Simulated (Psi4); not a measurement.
**C2H6AlN: energy and gradient calculation**

- system: C2H6AlN, SMILES CC#[N+][AlH3-]
- method: TPSSh/def2-SVP, RKS (Psi4 1.11)

The geometry comes from this level: PBE0-D4/def2-TZVP.

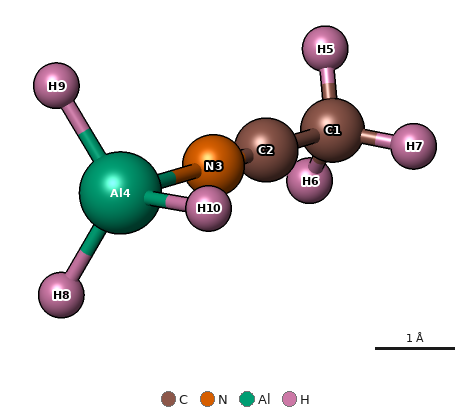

**Figure 1.** The structure as given in the input (ball-and-stick view, seen at a tilt; atoms are numbered from 1 in the order of the input). Sticks mark near contacts. Bond lengths as drawn: Al–H 1.60 Å, Al–N 2.02 Å, C–C 1.44 Å, C–H 1.09 Å and C–N 1.14 Å.

## Results in brief

- outcome: converged
- total energy: −376.840006 hartree
- basis functions: 90
- largest force: 1.645 eV/Å
- HOMO: −6.61 eV
- LUMO: −1.25 eV
- dipole moment: 8.35 D
- hardware: 1 thread of Intel Xeon (Granite Rapids), 128 GiB of memory available, shared host
- wall time: 13 s
- peak memory: 1.3 GiB

## Input file (c2h6aln.py)
```python
import psi4

psi4.set_memory('1600 MB')
psi4.set_num_threads(1)
psi4.set_output_file('output.dat', False)

molecule = psi4.geometry("""
0 1
C     -0.999500     1.544300    -1.216600
C     -0.344500     0.533500    -0.424400
N      0.175300    -0.267700     0.204000
Al     1.099600    -1.682300     1.317900
H     -1.498900     2.258500    -0.560000
H     -1.738400     1.077100    -1.869700
H     -0.261100     2.069000    -1.825000
H      0.538100    -2.991100     0.588600
H      0.491000    -1.317100     2.752000
H      2.621300    -1.275300     1.036200
units angstrom
symmetry c1
""")

options = {'basis': 'def2-SVP', 'reference': 'rks', 'scf_type': 'df', 'scf_initial_accelerator': 'ediis'}
psi4.set_options(options)

E = psi4.gradient("TPSSH")
print('gradient / Eh bohr^-1')
print(E.np.round(6))
```

Run as:
```bash
python c2h6aln.py
```

## What the program printed
```
Psi4 1.11 release

gradient() will perform analytic gradient computation.

   => Loading Basis Set <=

    Name: DEF2-SVP
    Role: ORBITAL
    Keyword: BASIS

         ---------------------------------------------------------
                                   SCF
                              RKS Reference
                        1 Threads,   1525 MiB Core
         ---------------------------------------------------------

  ==> Geometry <==

    Molecular point group: c1
    Full point group: C1

    Geometry (in Angstrom), charge = 0, multiplicity = 1:

       Center              X                  Y                   Z               Mass
    ------------   -----------------  -----------------  -----------------  -----------------
         C           -1.226847216157     1.887617310527    -1.481927854805    12.000000000000
         C           -0.571847216157     0.876817310527    -0.689727854805    12.000000000000
         N           -0.052047216157     0.075617310527    -0.061327854805    14.003074004430
         AL           0.872252783843    -1.338982689473     1.052572145195    26.981538530000
         H           -1.726247216157     2.601817310527    -0.825327854805     1.007825032230
         H           -1.965747216157     1.420417310527    -2.135027854805     1.007825032230
         H           -0.488447216157     2.412317310527    -2.090327854805     1.007825032230
         H            0.310752783843    -2.647782689473     0.323272145195     1.007825032230
         H            0.263652783843    -0.973782689473     2.486672145195     1.007825032230
         H            2.393952783843    -0.931982689473     0.770872145195     1.007825032230

  Running in c1 symmetry.

  Rotational constants: A =      1.57019  B =      0.06664  C =      0.06664 [cm^-1]
  Rotational constants: A =  47073.08934  B =   1997.95666  C =   1997.95173 [MHz]
  Nuclear repulsion =  131.584283528494694

  Charge       = 0
  Multiplicity = 1
  Electrons    = 38
  Nalpha       = 19
  Nbeta        = 19

  ==> Algorithm <==

  SCF Algorithm Type is DF.
  DIIS enabled.
  MOM disabled.
  Fractional occupation disabled.
  Guess Type is SAD.
  Energy threshold   = 1.00e-08
  Density threshold  = 1.00e-08
  Integral threshold = 1.00e-12

  ==> Primary Basis <==

  Basis Set: DEF2-SVP
    Blend: DEF2-SVP
    Number of shells: 44
    Number of basis functions: 90
    Number of Cartesian functions: 94
    Spherical Harmonics?: true
    Max angular momentum: 2

  ==> DFT Potential <==

   => LibXC <=

    Version 7.1.2

   => Composite Functional: TPSSH <=

    TPSSh Hyb-GGA Exchange-Correlation Functional

    Deriv               =              1
    GGA                 =           TRUE
    Meta                =           TRUE

    Exchange Hybrid     =           TRUE
    MP2 Hybrid          =          FALSE

   => Exchange Functionals <=

    0.9000   Tao, Perdew, Staroverov & Scuseria

   => Exact (HF) Exchange <=

    0.1000               HF

   => Correlation Functionals <=

    1.0000   Tao, Perdew, Staroverov & Scuseria

   => LibXC Density Thresholds  <==

    XC_HYB_MGGA_XC_TPSSH:  1.00E-15

   => Molecular Quadrature <=

    Radial Scheme          =       TREUTLER
    Pruning Scheme         =           NONE
    Nuclear Scheme         =       TREUTLER

    Blocking Scheme        =         OCTREE
    BS radius alpha        =              1
    Pruning alpha          =              1
    Radial Points          =             75
    Spherical Points       =            302
    Total Points           =         217130
    Total Blocks           =           1685
    Max Points             =            256
    Max Functions          =             88
    Weights Tolerance      =       1.00E-15

   => Loading Basis Set <=

    Name: (DEF2-SVP AUX)
    Role: JKFIT
    Keyword: DF_BASIS_SCF

  ==> Integral Setup <==

  DFHelper Memory: AOs need 0.029 GiB; user supplied 0.079 GiB.
  SCF_SUBTYPE=INCORE selected. In-core MEM_DF algorithm will be used.
  Using in-core AOs.

  ==> MemDFJK: Density-Fitted J/K Matrices <==

    J tasked:                   Yes
    K tasked:                   Yes
    wK tasked:                   No
    Memory [MiB]:                80
    Algorithm:                 Core
    Schwarz Cutoff:           1E-12
    Mask sparsity (%):       7.1358
    Fitting Condition:        1E-10

   => Auxiliary Basis Set <=

  Basis Set: (DEF2-SVP AUX)
    Blend: DEF2-UNIVERSAL-JKFIT
    Number of shells: 149
    Number of basis functions: 463
    Number of Cartesian functions: 546
    Spherical Harmonics?: true
    Max angular momentum: 4

  Cached 100.0% of DFT collocation blocks in 1.039 [GiB].

  Minimum eigenvalue in the overlap matrix is 1.0923597163E-03.
  Reciprocal condition number of the overlap matrix is 2.0765733570E-04.
    Using symmetric orthogonalization.

  ==> Pre-Iterations <==

  SCF Guess: Superposition of Atomic Densities via on-the-fly atomic UHF (no occupation information).

   -------------------------
    Irrep   Nso     Nmo
   -------------------------
     A         90      90
   -------------------------
    Total      90      90
   -------------------------

  ==> Iterations <==

                           Total Energy        Delta E     RMS |[F,P]|

   @DF-RKS iter SAD:  -376.05893260304549   -3.76059e+02   0.00000e+00
   @DF-RKS iter   1:  -376.60878988352073   -5.49857e-01   7.36572e-03 DIIS/EDIIS
   @DF-RKS iter   2:  -376.34178812032729    2.67002e-01   1.10344e-02 DIIS/EDIIS
   @DF-RKS iter   3:  -376.77214566913267   -4.30358e-01   4.18188e-03 DIIS/EDIIS
   @DF-RKS iter   4:  -376.83866291073099   -6.65172e-02   5.48926e-04 DIIS/EDIIS
   @DF-RKS iter   5:  -376.83996093994512   -1.29803e-03   9.84459e-05 DIIS
   @DF-RKS iter   6:  -376.84000234026558   -4.14003e-05   2.68891e-05 DIIS
   @DF-RKS iter   7:  -376.84000588440023   -3.54413e-06   5.38395e-06 DIIS
   @DF-RKS iter   8:  -376.84000601151695   -1.27117e-07   7.65337e-07 DIIS
   @DF-RKS iter   9:  -376.84000601400248   -2.48554e-09   1.06816e-07 DIIS
   @DF-RKS iter  10:  -376.84000601406581   -6.33236e-11   7.49899e-09 DIIS
  Energy and wave function converged.

  ==> Post-Iterations <==

   Electrons on quadrature grid:
      Ntotal   =   38.0000070638 ; deviation = 7.064e-06

    Orbital Energies [Eh]
    ---------------------

    Doubly Occupied:

       1A    -55.842364     2A    -14.330235     3A    -10.239677
       4A    -10.222624     5A     -4.019059     6A     -2.569663
       7A     -2.562840     8A     -2.562838     9A     -0.952772
      10A     -0.804090    11A     -0.554023    12A     -0.496161
      13A     -0.496142    14A     -0.493098    15A     -0.391057
      16A     -0.391052    17A     -0.325470    18A     -0.242920
      19A     -0.242910

    Virtual:

      20A     -0.046118    21A     -0.046111    22A      0.013872
      23A      0.045448    24A      0.090281    25A      0.090303
      26A      0.104180    27A      0.104199    28A      0.113994
      29A      0.133649    30A      0.171103    31A      0.227176
      32A      0.323591    33A      0.323602    34A      0.350195
      35A      0.404331    36A      0.404356    37A      0.464588
      38A      0.464609    39A      0.492161    40A      0.492212
      41A      0.521723    42A      0.560814    43A      0.560930
      44A      0.587801    45A      0.598412    46A      0.598439
      47A      0.610585    48A      0.701388    49A      0.817128
      50A      0.860363    51A      0.860381    52A      0.881706
      53A      0.932681    54A      0.932691    55A      1.029257
      56A      1.050247    57A      1.170673    58A      1.170692
      59A      1.332504    60A      1.466268    61A      1.478800
      62A      1.501531    63A      1.501548    64A      1.552012
      65A      1.552025    66A      1.652186    67A      1.652283
      68A      1.684500    69A      1.741493    70A      1.741543
      71A      1.754461    72A      1.754516    73A      1.859190
      74A      1.988236    75A      2.007589    76A      2.007670
      77A      2.136499    78A      2.172680    79A      2.172852
      80A      2.259769    81A      2.259971    82A      2.371166
      83A      2.371190    84A      2.602632    85A      2.803134
      86A      2.803162    87A      2.937483    88A      3.047158
      89A      3.047202    90A      3.456896

    Final Occupation by Irrep:
              A
    DOCC [    19 ]
    NA   [    19 ]
    NB   [    19 ]

  @DF-RKS Final Energy:  -376.84000601406581

   => Energetics <=

    Nuclear Repulsion Energy =            131.5842835284946943
    One-Electron Energy =                -777.5117027073567897
    Two-Electron Energy =                 303.9719231024820374
    DFT Exchange-Correlation Energy =     -34.8845099376856993
    Empirical Dispersion Energy =           0.0000000000000000
    VV10 Nonlocal Energy =                  0.0000000000000000
    Total Energy =                       -376.8400060140658070

Computation Completed

Properties will be evaluated at   0.000000,   0.000000,   0.000000 [a0]

Properties computed using the SCF density matrix

 Multipole Moments:

 ------------------------------------------------------------------------------------
     Multipole            Electronic (a.u.)      Nuclear  (a.u.)        Total (a.u.)
 ------------------------------------------------------------------------------------

 L = 1.  Multiply by 2.5417464519 to convert [e a0] to [Debye]
 Dipole X            :          0.4486395           -1.9450842           -1.4964446
 Dipole Y            :         -0.7058317            3.0049627            2.2991310
 Dipole Z            :          0.5475415           -2.3539534           -1.8064118
 Magnitude           :                                                    3.2845812

 ------------------------------------------------------------------------------------

	total time  =          9 seconds =       0.15 minutes

         ------------------------------------------------------------
                                   SCF GRAD
         ------------------------------------------------------------

  ==> Geometry <==

    Molecular point group: c1
    Full point group: C1

    Geometry (in Angstrom), charge = 0, multiplicity = 1:

       Center              X                  Y                   Z               Mass
    ------------   -----------------  -----------------  -----------------  -----------------
         C           -1.226847216157     1.887617310527    -1.481927854805    12.000000000000
         C           -0.571847216157     0.876817310527    -0.689727854805    12.000000000000
         N           -0.052047216157     0.075617310527    -0.061327854805    14.003074004430
         AL           0.872252783843    -1.338982689473     1.052572145195    26.981538530000
         H           -1.726247216157     2.601817310527    -0.825327854805     1.007825032230
         H           -1.965747216157     1.420417310527    -2.135027854805     1.007825032230
         H           -0.488447216157     2.412317310527    -2.090327854805     1.007825032230
         H            0.310752783843    -2.647782689473     0.323272145195     1.007825032230
         H            0.263652783843    -0.973782689473     2.486672145195     1.007825032230
         H            2.393952783843    -0.931982689473     0.770872145195     1.007825032230

  Nuclear repulsion =  131.584283528494694

  ==> Basis Set <==

  Basis Set: DEF2-SVP
    Blend: DEF2-SVP
    Number of shells: 44
    Number of basis functions: 90
    Number of Cartesian functions: 94
    Spherical Harmonics?: true
    Max angular momentum: 2

  ==> DFJKGrad: Density-Fitted SCF Gradients <==

    Gradient:                    1
    J tasked:                  Yes
    K tasked:                  Yes
    wK tasked:                  No
    Integrals threads:           1
    Memory [MiB]:             1144
    Schwarz Cutoff:          1E-12
    Fitting Condition:       1E-10

   => Auxiliary Basis Set <=

  Basis Set: (DEF2-SVP AUX)
    Blend: DEF2-UNIVERSAL-JKFIT
    Number of shells: 149
    Number of basis functions: 463
    Number of Cartesian functions: 546
    Spherical Harmonics?: true
    Max angular momentum: 4

  ==> DFT Potential <==

   => LibXC <=

    Version 7.1.2

   => Composite Functional: TPSSH <=

    TPSSh Hyb-GGA Exchange-Correlation Functional

    Deriv               =              1
    GGA                 =           TRUE
    Meta                =           TRUE

    Exchange Hybrid     =           TRUE
    MP2 Hybrid          =          FALSE

   => Exchange Functionals <=

    0.9000   Tao, Perdew, Staroverov & Scuseria

   => Exact (HF) Exchange <=

    0.1000               HF

   => Correlation Functionals <=

    1.0000   Tao, Perdew, Staroverov & Scuseria

   => LibXC Density Thresholds  <==

    XC_HYB_MGGA_XC_TPSSH:  1.00E-15

   => Molecular Quadrature <=

    Radial Scheme          =       TREUTLER
    Pruning Scheme         =           NONE
    Nuclear Scheme         =       TREUTLER

    Blocking Scheme        =         OCTREE
    BS radius alpha        =              1
    Pruning alpha          =              1
    Radial Points          =             75
    Spherical Points       =            302
    Total Points           =         217130
    Total Blocks           =           1685
    Max Points             =            256
    Max Functions          =             88
    Weights Tolerance      =       1.00E-15

  -Total Gradient:
     Atom            X                  Y                   Z
    ------   -----------------  -----------------  -----------------
       1        0.000692934333    -0.001004474221     0.000868850986
       2        0.011535668886    -0.017768698868     0.013934866619
       3       -0.014568136411     0.022399409983    -0.017592690783
       4       -0.000743367513     0.001128243609    -0.000888889072
       5        0.002863521405    -0.004107891081    -0.003342246139
       6        0.004113392069     0.002243658561     0.003686976216
       7       -0.003799865100    -0.003083370173     0.003466349151
       8        0.000027293975     0.000160002238     0.000028601583
       9        0.000023381885     0.000019344021    -0.000152133880
      10       -0.000141265696     0.000010772099    -0.000008118107

	total time  =          2 seconds =       0.03 minutes
```

## Standard output
```
gradient / Eh bohr^-1
[[ 6.9300e-04 -1.0040e-03  8.6900e-04]
 [ 1.1536e-02 -1.7769e-02  1.3935e-02]
 [-1.4568e-02  2.2399e-02 -1.7593e-02]
 [-7.4300e-04  1.1280e-03 -8.8900e-04]
 [ 2.8640e-03 -4.1080e-03 -3.3420e-03]
 [ 4.1130e-03  2.2440e-03  3.6870e-03]
 [-3.8000e-03 -3.0830e-03  3.4660e-03]
 [ 2.7000e-05  1.6000e-04  2.9000e-05]
 [ 2.3000e-05  1.9000e-05 -1.5200e-04]
 [-1.4100e-04  1.1000e-05 -8.0000e-06]]
```

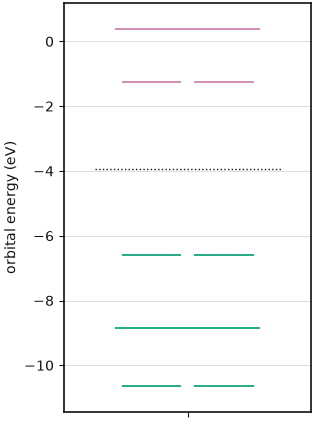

**Figure 2.** Orbital energies near the frontier; the dotted line parts filled from empty levels, and levels within 0.02 eV of each other stand side by side. Highest filled −6.61 eV, lowest empty −1.25 eV, 5.36 eV apart.
